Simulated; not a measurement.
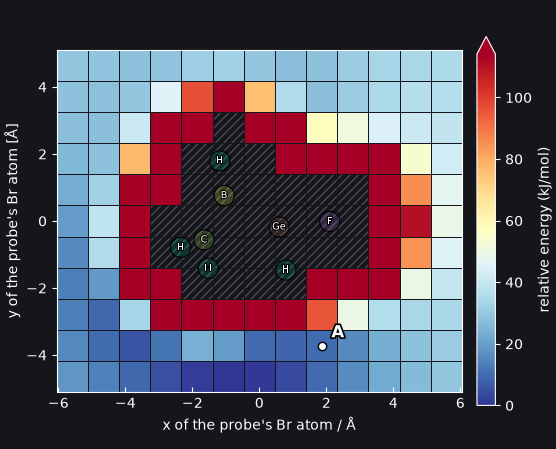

CH₄BFGe (SMILES [F][GeH]1[BH][CH2]1) with the probe Br-. 
- The probe is moved over the molecule's main plane.
- First axis: x of the probe's Br atom. Second axis: y of the probe's Br atom.
- Nothing is relaxed (molecule and probe rigid).
- The scan uses a 13 × 11 grid. At 28 points there is no value (left out of the scan, as a rule where atoms come close).
- Energies: kJ/mol, counted from the lowest grid point.
- Energies and slopes of some neighbouring points disagree (a jump in structure or state, or too coarse a mesh).
- These are results of RHF/def2-SVPD, not measurements.

In the figure: one coloured cell a grid point, labelled circles for the molecule's atoms, projected on the plane, one colour for all values above the top of the scale, hatched blanks where no value was computed, the point A.

Is A at rest? If not, where is it pushed?

A, at x of the probe's Br atom = 1.86 Å, y of the probe's Br atom = −3.72 Å, is not a stationary point. The computed force is 0.18 eV/Å in the plane, pointing down in the picture (components −0.04 and −0.18 eV/Å).

Time and hardware: the run behind this (9 atoms in its input) took 26 min (wall time) on one thread of Arm Neoverse V2. Command: `dft run input.yaml --threads 1 --pin off --max-ram 2560MiB --backend cpu --events-out ev --progress --plain --runs-dir out`. The host was shared with other jobs. The program was a development build.
